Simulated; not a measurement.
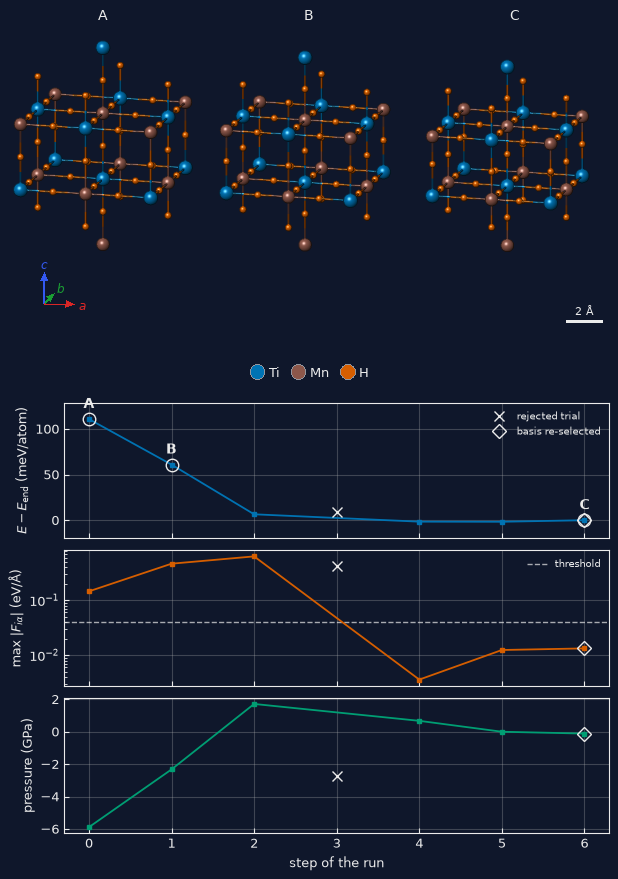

Frames of a relaxation of solid TiMnH$_{6}$ (a generated structure, set up in Fm-3m) (coarse preliminary run), marked on the history of the run. A ball-and-stick model of the atoms within 5.8 Å of the atom that moves most (axes of the conventional cell (4 times the calculation's cell)), seen slightly off an axis. Lengths and directions refer to the drawn axes.

The calculation used DFT PBE, scalar-relativistic, plane waves, PAW. Set-up: plane-wave cutoff 420 eV; k-point mesh 4 × 4 × 4; occupations gaussian; smearing width 0.1 eV; collinear spin; cell and atoms relaxed; force threshold 0.04 eV/Å; at most 70 steps.

> What happens along the run?

The largest moves relative to the cell, 0.11 Å, are those of H atoms. Mn and Ti stay in place. The drawn cell changes as follows: a = b = c 7.578 → 6.878 Å (−9.2 %); the volume changes by −25.2 %. Some distances before and after: H–Mn 1.894 → 1.609 Å, H–Ti 1.894 → 1.829 Å. The space group stays Fm-3m (No. 225). The energy falls by 111 meV per atom in 4 accepted moves (6 points after the start). The largest force component goes from 0.15 to 0.013 eV/Å. The pressure goes from −5.89 to −0.12 GPa. The line search rejected the trial step at point 3 of the run, counted from 0. At 1 point the geometry stayed and the basis and grid were re-selected for the new cell (energy shift of 1.7 meV per atom at most each time). The run took 22 s on 1 thread of AMD EPYC 7R13 Processor (Zen 3) (shared host), peak memory 0.46 GiB. Energy changes below include the shifts from bases selected anew. From step 0 to 1: H atoms move most (0.02 Å), volume −13.6 %, energy −49.9 meV per atom. From step 1 to 6: H atoms move most (0.09 Å), volume −13.4 %, energy −60.9 meV per atom.
